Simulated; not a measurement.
# EuMoN2: a trial structure relaxed, part 3 of 3

Aim: relax a trial structure of EuMoN2 and see where it ends.

DFT PBE, scalar-relativistic, plane waves, PAW. The steps go on from the part before.

## 4. Final relaxation

The end of the coarse run is made exact in the group found at a tolerance of 0.06 Å and reduced to its primitive cell.

Input file input.yaml:

```yaml
crystal:
  lattice:
    - [3.3899632682, 0.0, 0.0]
    - [-1.6949816341, 2.9357943081, 0.0]
    - [0.0, 0.0, 7.9764987191]
  atoms:
    - { symbol: Eu, position: [0.0, 0.0, 0.0], spin: 6.94 }
    - { symbol: Mo, position: [0.0, 0.0, 0.5] }
    - { symbol: "N", position: [0.0, 0.0, 0.2709689518] }
    - { symbol: "N", position: [0.0, 0.0, 0.7290310482] }
basis:
  ecutwfc: 420
kpoints:
  mp_grid: { grid: [18, 18, 6] }
hamiltonian:
  xc: pbe
scf:
  occupations: { method: gaussian, width: 0.1 }
output:
  forces: true
  stress: true
  eigenvalues: true
  populations: true
magnetization:
  spin_polarized: true
relax:
  adjacent_minimum: "off"
  f_tol: 0.01
  max_steps: 80
  cell: { stress_tol: 0.05 }
```

Started as:

```sh
dft run input.yaml --threads 1 --pin off --max-ram 2560MiB --backend cpu --events-out ev --progress --plain --runs-dir out
```

Output:

```text
Warning: RAYON_NUM_THREADS=1 ignored (pool sized by the plan → 1); use --threads N
Eu: projections on atomic orbitals take those of the free atom [Kr 4d10] 4f7 5s2 5p6 5d0 6s2, of charge +0.00 (hamiltonian.pseudopotentials.projection_atoms); the dataset's partial waves leave at most 1.0e-3 of an orbital's norm unspanned inside its sphere
Engine: dft, x86_64-unknown-linux-gnu
Pseudopotentials: kind: paw
Pseudopotential: Eu, paw, valence charge 17, recommended cutoff 420 eV (normal), Eu.paw
Pseudopotential: Mo, paw, valence charge 14, recommended cutoff 420 eV (normal), Mo.paw
Pseudopotential: N, paw, valence charge 5, recommended cutoff 420 eV (normal), N.paw
Functional definition: PBE
  parameter kappa = 0.804
  parameter beta = 0.06672455060314922
  exchange = pbe_x(kappa = kappa, mu = beta*pi^2/3)
  correlation = pbe_c(beta = beta)
Crystal: 4 atoms, lattice volume = 79.384 Å³
Basis set: ecut = 420 eV, 1587 PW (Γ), exchange–correlation on 48×48×108 points (8 copies of the dense FFT grid, shifted against one another)
Bands: 29, of which v1, the nominal top of the filled ones, is band 21 counted from 1 (20 counted from 0)
Symmetry: 24 space group operations
Space group: P6/mmm (ITA 191), of the structure as read, at distance tolerance 4.3e-5 Å
Magnetic group: BNS 191.233 (UNI 1463), of the structure as read, at distance tolerance 4.3e-5 Å
k-points: 148 of 1944
Non-local potential: Eu, projectors of the file, l = 0: 3, l = 1: 2, l = 2: 2, l = 3: 3
Non-local potential: Mo, projectors of the file, l = 0: 3, l = 1: 2, l = 2: 2, l = 3: 1
Non-local potential: N, projectors of the file, l = 0: 2, l = 1: 2, l = 2: 1
PAW form: soft (Blöchl's): semilocal exchange-correlation on the pseudo side does not see the compensation charge
PAW one-centre angular grid: Eu, 590 points (default); XC on 64 Gauss nodes
PAW one-centre angular grid: Mo, 590 points (default); XC on 64 Gauss nodes
PAW one-centre angular grid: N, 110 points (default); XC on 64 Gauss nodes
Initial density: superposition of atomic densities (chi_scale 0.1, normalization cell, long waves kept (reshape's long-wave potential 0.95 eV rms))
Starting moments: Σ|m| = 6.94 μB on 1 of 4 sites
Initial wavefunctions: pseudopotential atomic-orbital guess
Functional: x = pbe(κ = 0.804, μ = 0.2195149727645171), c = pbe(β = 0.06672455060314922)
SCF iter   1: F=—  HF=-14493.517143 eV  |F-HF|=—  |Δ(HF+E_count)|=         —  Δρ=8.47e-2 (↑8.47e-2 ↓8.13e-2)  dr2=3.91e1  dr2_m=1.77e-1  M=6.131 μB ∫|m|=6.293 μB  β_m=0.30  ethr=3.10e-3  ⟨swp⟩=5.8  Hψ=32396  notcnv=0
Mixer restart at iter 1: flushing history
preconditioner: auto → Kerker (q_TF=auto, 2.444 Å⁻¹)  [metal: Δε(μ)=0.002 eV  Ē_g=9.823 eV  σ=0.100 eV  W_gap=0.01  n_scr=24 (ndim 8)  ℏωp=23.2 eV  f_vac=0.000  D(μ)=8.84/eV (n_scr^D=136)]
spin=Collinear: Kerker preconditioning applied to the charge; magnetization (m = ρ↑ − ρ↓) channel mixes plain (no charge-response kernel on spin).
SCF iter   2: F=—  HF=-14488.456335 eV  |F-HF|=—  |Δ(HF+E_count)|=    5.06e0  Δρ=3.93e-2 (↑3.80e-2 ↓3.93e-2)  dr2=2.07e1  dr2_m=1.22e-1  M=5.915 μB ∫|m|=6.471 μB  β_m=0.40  ethr=3.10e-3  ⟨swp⟩=3.2  Hψ=20374  notcnv=0  defer=632
SCF iter   3: F=—  HF=-14486.377966 eV  |F-HF|=—  |Δ(HF+E_count)|=    2.08e0  Δρ=1.98e-2 (↑1.98e-2 ↓1.95e-2)  dr2=6.63e0  dr2_m=5.72e-2  M=6.140 μB ∫|m|=6.881 μB  β_m=0.60  ethr=3.10e-3  ⟨swp⟩=3.3  Hψ=17738  notcnv=0  defer=425
SCF iter   4: F=—  HF=-14486.018256 eV  |F-HF|=—  |Δ(HF+E_count)|=   3.60e-1  Δρ=9.34e-3 (↑9.34e-3 ↓9.21e-3)  dr2=7.31e-1  dr2_m=2.24e-2  M=6.353 μB ∫|m|=7.355 μB  β_m=0.63  ethr=3.10e-3  ⟨swp⟩=3.1  Hψ=15290  notcnv=0  defer=370
SCF iter   5: F=—  HF=-14486.061505 eV  |F-HF|=—  |Δ(HF+E_count)|=   4.32e-2  Δρ=1.10e-2 (↑1.10e-2 ↓4.84e-3)  dr2=1.16e-1  dr2_m=2.69e-2  M=6.461 μB ∫|m|=7.693 μB  β_m=0.65  ethr=1.78e-3  ⟨swp⟩=2.6  Hψ=11503  notcnv=0  defer=351
SCF iter   6: F=—  HF=-14486.195768 eV  |F-HF|=—  |Δ(HF+E_count)|=         —  Δρ=5.42e-3 (↑5.42e-3 ↓3.75e-3)  dr2=4.06e-2  dr2_m=1.05e-2  M=6.363 μB ∫|m|=7.928 μB  β_m=0.65  ethr=2.82e-4  ⟨swp⟩=3.1  Hψ=18849  notcnv=0  defer=384
Mixer restart at iter 6: flushing history
SCF iter   7: F=—  HF=-14486.204451 eV  |F-HF|=—  |Δ(HF+E_count)|=   8.68e-3  Δρ=4.18e-3 (↑4.18e-3 ↓2.93e-3)  dr2=2.67e-2  dr2_m=5.36e-3  M=6.375 μB ∫|m|=8.002 μB  β_m=0.81  ethr=9.91e-5  ⟨swp⟩=2.2  Hψ=14334  notcnv=0  defer=432
SCF iter   8: F=—  HF=-14486.220271 eV  |F-HF|=—  |Δ(HF+E_count)|=   1.58e-2  Δρ=2.02e-3 (↑2.02e-3 ↓1.67e-3)  dr2=6.52e-3  dr2_m=1.77e-3  M=6.345 μB ∫|m|=8.040 μB  β_m=0.86  ethr=6.52e-5  ⟨swp⟩=2.4  Hψ=16541  notcnv=0  defer=467
SCF iter   9: F=—  HF=-14486.223227 eV  |F-HF|=—  |Δ(HF+E_count)|=   2.96e-3  Δρ=1.08e-3 (↑1.08e-3 ↓3.51e-4)  dr2=1.39e-3  dr2_m=2.35e-4  M=6.345 μB ∫|m|=8.108 μB  β_m=0.71  ethr=1.59e-5  ⟨swp⟩=2.0  Hψ=16034  notcnv=0  defer=491
SCF iter  10: F=—  HF=-14486.223289 eV  |F-HF|=—  |Δ(HF+E_count)|=   6.20e-5  Δρ=3.34e-4 (↑3.34e-4 ↓2.31e-4)  dr2=2.16e-4  dr2_m=2.05e-5  M=6.341 μB ∫|m|=8.118 μB  β_m=0.86  ethr=3.38e-6  ⟨swp⟩=2.0  Hψ=15888  notcnv=0  defer=506
SCF iter  11: F=—  HF=-14486.223341 eV  |F-HF|=—  |Δ(HF+E_count)|=   5.19e-5  Δρ=1.24e-4 (↑1.24e-4 ↓8.11e-5)  dr2=6.15e-5  dr2_m=2.27e-6  M=6.346 μB ∫|m|=8.120 μB  β_m=0.85  ethr=5.27e-7  ⟨swp⟩=2.0  Hψ=12194  notcnv=0  defer=506
SCF iter  12: F=—  HF=-14486.225863 eV  |F-HF|=—  |Δ(HF+E_count)|=   2.52e-3  Δρ=5.76e-5 (↑5.76e-5 ↓2.63e-5)  dr2=8.66e-6  dr2_m=8.12e-7  M=6.348 μB ∫|m|=8.122 μB  β_m=0.93  ethr=1.50e-7  ⟨swp⟩=2.0  Hψ=12932  notcnv=0  defer=506
SCF iter  13: F=—  HF=-14486.225865 eV  |F-HF|=—  |Δ(HF+E_count)|=   2.00e-6  Δρ=2.17e-5 (↑2.14e-5 ↓2.17e-5)  dr2=2.99e-7  dr2_m=2.90e-7  M=6.350 μB ∫|m|=8.122 μB  β_m=0.96  ethr=2.11e-8  ⟨swp⟩=2.4  Hψ=12427  notcnv=0  defer=506
SCF iter  14: F=—  HF=-14486.225866 eV  |F-HF|=—  |Δ(HF+E_count)|=   6.30e-7  Δρ=1.04e-5 (↑7.40e-6 ↓1.04e-5)  dr2=1.25e-7  dr2_m=4.77e-8  M=6.351 μB ∫|m|=8.122 μB  β_m=0.98  ethr=7.30e-10  ⟨swp⟩=2.0  Hψ=14679  notcnv=0  defer=506
SCF iter  15: F=—  HF=-14486.225866 eV  |F-HF|=—  |Δ(HF+E_count)|=   1.22e-7  Δρ=3.71e-6 (↑3.71e-6 ↓3.68e-6)  dr2=1.32e-8  dr2_m=8.71e-9  M=6.351 μB ∫|m|=8.122 μB  β_m=0.99  ethr=3.05e-10  ⟨swp⟩=2.0  Hψ=13190  notcnv=0  defer=506
SCF iter  16: F=-14486.225866 eV  HF=-14486.225866 eV  |F-HF|=2.01e-8  |Δ(HF+E_count)|=   2.36e-8  Δρ=3.19e-6 (↑3.19e-6 ↓6.64e-7)  dr2=2.11e-8  dr2_m=1.70e-9  M=6.352 μB ∫|m|=8.123 μB  ethr=3.23e-11  ⟨swp⟩=6.6  Hψ=34703  notcnv=0
the search or the solves at the SCF's close seem to have found levels that the self-consistency loop had missed (the run counts 1). By its estimate they hold under 1e-12 electrons; where the run keeps them, the occupations were computed again with them
SCF 1 converged in 16 iterations: F = -14486.225866 eV  dr2 = 2.11e-8
relax step   1: F+E_penalty+E_count = -14486.22586591 eV  Δ(F+E_penalty+E_count) = +0.000e0 eV  max|allowed force component| = 2.870e-1 eV/Å  Δτ_max = 0.0000 Å  P = +1.613 GPa  Ω = 79.384 Å³  (16 SCF iters, dr2 threshold 1.00e-7 eV, accepted)
[... from here on, the SCF cycles and remarks between the steps are left out ...]
relax step   2: F+E_penalty+E_count = -14486.24248512 eV  Δ(F+E_penalty+E_count) = -1.662e-2 eV  max|allowed force component| = 4.680e-2 eV/Å  Δτ_max = 0.0017 Å  P = +0.920 GPa  Ω = 78.768 Å³  energy of the carried Pulay correction = +9.153e-4 eV  (9 SCF iters, dr2 threshold 4.00e-7 eV, accepted)
relax step   3: F+E_penalty+E_count = -14486.24426471 eV  Δ(F+E_penalty+E_count) = -1.780e-3 eV  max|allowed force component| = 8.980e-2 eV/Å  Δτ_max = 0.0161 Å  P = -0.588 GPa  Ω = 79.736 Å³  energy of the carried Pulay correction = -5.195e-4 eV  (9 SCF iters, dr2 threshold 4.00e-7 eV, accepted)
relax step   4: F+E_penalty+E_count = -14486.24815742 eV  Δ(F+E_penalty+E_count) = -3.893e-3 eV  max|allowed force component| = 7.992e-3 eV/Å  Δτ_max = 0.0075 Å  P = +0.099 GPa  Ω = 78.711 Å³  energy of the carried Pulay correction = +1.001e-3 eV  (8 SCF iters, dr2 threshold 4.00e-7 eV, accepted)
relax step   5: F+E_penalty+E_count = -14486.24787162 eV  Δ(F+E_penalty+E_count) = +2.858e-4 eV  max|allowed force component| = 2.824e-2 eV/Å  Δτ_max = 0.0010 Å  P = -0.043 GPa  Ω = 78.946 Å³  energy of the carried Pulay correction = +6.496e-4 eV  (9 SCF iters, dr2 threshold 3.21e-8 eV, accepted)
relax step   6: F+E_penalty+E_count = -14486.24788860 eV  Δ(F+E_penalty+E_count) = -1.699e-5 eV  max|allowed force component| = 5.393e-4 eV/Å  Δτ_max = 0.0008 Å  P = +0.001 GPa  Ω = 78.949 Å³  energy of the carried Pulay correction = +6.452e-4 eV  (7 SCF iters, dr2 threshold 4.98e-8 eV, accepted)
relax step   7: F+E_penalty+E_count = -14486.24780283 eV  Δ(F+E_penalty+E_count) = +8.578e-5 eV  max|allowed force component| = 1.215e-3 eV/Å  Δτ_max = 0.0000 Å  P = +0.001 GPa  Ω = 78.949 Å³  stress off target by 7.52e-2 GPa  SCF on the basis re-selected at this cell (its energy is not comparable with the rows above)  (9 SCF iters)
relax step   8: F+E_penalty+E_count = -14486.24790992 eV  Δ(F+E_penalty+E_count) = -1.071e-4 eV  max|allowed force component| = 3.882e-5 eV/Å  Δτ_max = 0.0003 Å  P = -0.001 GPa  Ω = 78.884 Å³  energy of the carried Pulay correction = +9.218e-5 eV  (8 SCF iters, dr2 threshold 1.42e-8 eV, accepted)
relax step   9: F+E_penalty+E_count = -14486.24783765 eV  Δ(F+E_penalty+E_count) = +7.226e-5 eV  max|allowed force component| = 5.236e-5 eV/Å  Δτ_max = 0.0000 Å  P = -0.003 GPa  Ω = 78.884 Å³  stress off target by 3.57e-3 GPa  SCF on the basis re-selected at this cell (its energy is not comparable with the rows above)  (8 SCF iters)
basis re-selected at this cell: Δ(F+E_penalty+E_count) = +7.226e-5 eV, ΔP = -0.002 GPa vs the last step (what re-selecting the basis moved, of the pressure what is left beyond the Pulay correction that the steps carried, after the strain that the cell walked since its last selection, with what the two solves' SCF thresholds leave and, on support functions, any second-order correction that the steps lacked; it is no measure of the basis error at this ecutwfc). This SCF's stress stands 3.57e-3 GPa from its target on what of the cell is left free (relax.cell.stress_tol is 5.00e-2 GPa) and its largest allowed force component is 5.24e-5 eV/Å (relax.f_tol is 1.00e-2 eV/Å): within both
SCF converged after 8 iterations
Magnetization: 6.1569 μB (23.5785 up, 17.4215 down)
Absolute magnetization: 8.4954 μB (∫|ρ↑−ρ↓|, with the PAW one-centre terms)
Spin contamination: 0.9752 ħ² per cell (⟨S²⟩ above its minimum at these occupations)
Per-site moments (μB) at R_I (Å): [(6.255799748252141, 0.9105555669579385), (0.046804166105138476, 0.7616558261013667), (-0.45307307890562304, 0.761655826101368), (-0.4530730789056226, 0.7616558261013667)]
Free energy (F): -14486.247838 eV
Harris-Foulkes:  -14486.247838 eV  (|F-HF|=3.64e-12)
Internal energy: -14486.230914 eV  (E = F + TS)
E sigma→0 (E₀):  -14486.239376 eV
Entropy (-TS):   -0.016924 eV (-4.231 meV/atom)
Fermi energy:    9.133426 eV
--- Per-component energies (eV) ---
  E_band       = -237.182738
  E_kinetic    = 1053.214178
  E_local      = -3783.181484  (includes V_loc(G=0)·N_el)
  E_nonlocal   = 689.730212
  E_hartree    = 1387.504647
  E_xc         = -480.569388
  E_vxc        = -583.670634  (∫ρ·V_xc dr)
  E_paw        = -9831.926102  (= ΣΔE_a)
  E_vpaw       = -388.284605  (= ΣTr[D̂ρ^β])
  E_aug_tail   = 0.000236  (compensation charges beyond the density's cutoff)
  E_ewald      = -3521.003213
  E_smearing   = -0.016924  (= −TS)
  E_closure    = 0.000000  (closes the sum)
  Σ components = -14486.247838   (vs F -14486.247838, Δ=0.00e0)
--- Forces (eV/Å), atoms counted from 1 ---
  atom   1  Eu     0.00000000     0.00000000     0.00000000
  atom   2  Mo    -0.00000000    -0.00000000     0.00000000
  atom   3  N      0.00000000     0.00000000    -0.00005236
  atom   4  N     -0.00000000     0.00000000     0.00005236
  max |Σ_I F_I| component: 5.78e-19 eV/Å
--- Stress (GPa, compression-positive) ---
       -0.003568       0.000000       0.000000
       -0.000000      -0.003568       0.000000
        0.000000       0.000000      -0.000463
  P = ⅓ Tr σ = -0.0025 GPa (-0.025 kbar)
--- Band table (eV; the first three rows and the last of 296) ---
  k-point 0 ↑: bands = ["-51.9447", "-32.2606", "-26.3220", "-25.8440", "-25.8440", "-11.2753", "-10.4271", "-10.4271", "-4.1109", "-2.0052", "4.5913", "6.2518", "6.4329", "7.4379", "7.4379", "7.9146", "8.1140", "8.2080", "8.2080", "8.3795", "8.3795", "8.6277", "8.9882", "8.9882", "9.8617", "9.9197", "9.9197", "11.5318", "11.5318"]
[... 3 lines left out ...]
--- Relaxed structure (7 steps of the walk, 7 accepted, 2 SCFs on fresh bases) ---
  F+E_penalty+E_count = -14486.24783765 eV   max|allowed force component| = 5.236e-5 eV/Å   (the final SCF, on the basis selected at the relaxed cell)
  cell:  # Å, volume = 78.8836 Å³
    - [3.3518098073565703, 0.0, 0.0]
    - [-1.6759049036782852, 2.902752441824615, 0.0]
    - [0.0, 0.0, 8.107691602711787]
  atoms:
    - { symbol: Eu, position: [-6.004346838990697e-37, -5.4087472948604965e-37, 8.155474305206207e-20] }
    - { symbol: Mo, position: [-1.0835413210134744e-37, 1.7050400170720014e-37, 0.5000000000000001] }
    - { symbol: N, position: [9.333554032022933e-36, -4.981653122286688e-37, 0.272260902759453] }
    - { symbol: N, position: [-8.624765216022517e-36, 8.685360400075184e-37, 0.7277390972405468] }
--- Löwdin populations: 4 sites ---
  site symbol       q [e]    m [muB]
     0     Eu     16.7388     7.2880
     1     Mo     13.3578     0.1483
     2      N      5.3950    -0.6477
     3      N      5.3950    -0.6477
  spilling = 0.002767 (of n_electrons = 41.000000)
```

It took 7.5 min on 1 thread of Intel Xeon Platinum 8175M at 2.50GHz (Skylake/Cascade Lake), shared host; peak memory 0.81 GiB.

Relaxation path:

| step | E - E(step 1) (eV/cell) | largest force component (eV/Å) | pressure (GPa) | volume (Å³) |
| --- | --- | --- | --- | --- |
| 1 | 0.0000 | 0.2870 | 1.61 | 79.38 |
| 2 | -0.0166 | 0.0468 | 0.92 | 78.77 |
| 3 | -0.0184 | 0.0898 | -0.59 | 79.74 |
| 4 | -0.0223 | 0.0080 | 0.10 | 78.71 |
| 5 | -0.0220 | 0.0282 | -0.04 | 78.95 |
| 6 | -0.0220 | 0.0005 | 0.00 | 78.95 |
| 7 | -0.0219 | 0.0012 | 0.00 | 78.95 |
| 8 | -0.0220 | 0.0000 | 0.00 | 78.88 |
| 9 | -0.0220 | 0.0001 | 0.00 | 78.88 |

Step 1 is the start. Steps 7, 9 each repeat the geometry before them on a plane-wave basis chosen anew, so the energy can jump there without any move.

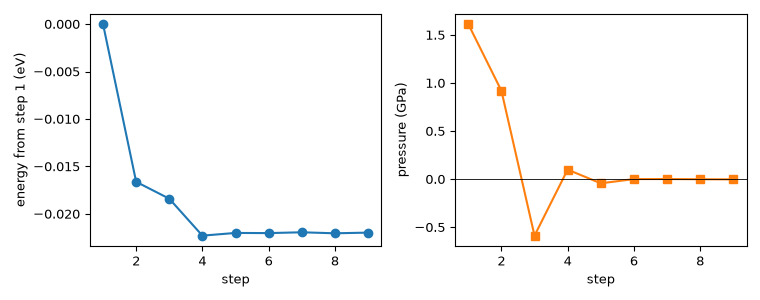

Energy and pressure along the relaxation.

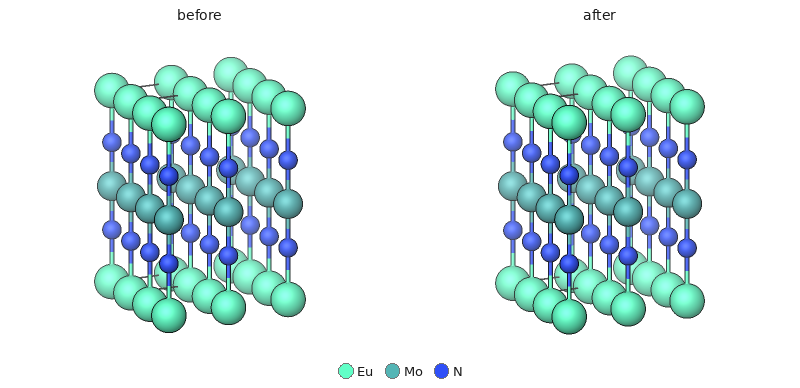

Before and after, at one scale.

|  | before | after | change |
| --- | --- | --- | --- |
| a (Å) | 3.390 | 3.352 | -1.1 % |
| b (Å) | 3.390 | 3.352 | -1.1 % |
| c (Å) | 7.976 | 8.108 | +1.6 % |
| volume (Å³/atom) | 19.85 | 19.72 | -0.6 % |
| shortest distance (Å) | 1.827 | 1.846 | +1.1 % |
| space group (0.01 Å) | P6/mmm | P6/mmm | same |

The run keeps the 24 symmetry operations of the start, so it could not have lowered the symmetry.

By site:

```
atom  moment in the atom's sphere (μB)  Löwdin electrons
 Eu1                              6.26             16.74
 Mo2                              0.05             13.36
  N3                             -0.45              5.39
  N4                             -0.45              5.39
```

## 5. Summary of results

What follows sums up all 3 parts. Changes of volume or cell count from the first structure of part 1.

| quantity | value |
| --- | --- |
| symmetry at the end (tolerance 0.05 Å) | space group P6/mmm (No. 191) |
| conventional cell | a = 3.352 Å, b = 3.352 Å, c = 8.108 Å, α = 90.00°, β = 90.00°, γ = 120.00° |
| volume | 19.72 Å³/atom |
| energy over the elements (uncorrected; H, N, O, F and Cl as molecules) | +1.07 eV/atom |
| gap on the mesh | none (metal) |
| total moment | 6.16 μB/cell |

The space group P6/mmm (No. 191) is kept, and the volume per atom shrinks by 3.7 % from the first guess. With a positive formation energy it can't be a ground state. No finished test with a distortion of lower symmetry is shown, so the end may be a saddle point. The runs treat Eu without spin-orbit coupling. The open f shell has no Hubbard U here, which places its levels poorly. Other magnetic orders were not searched.
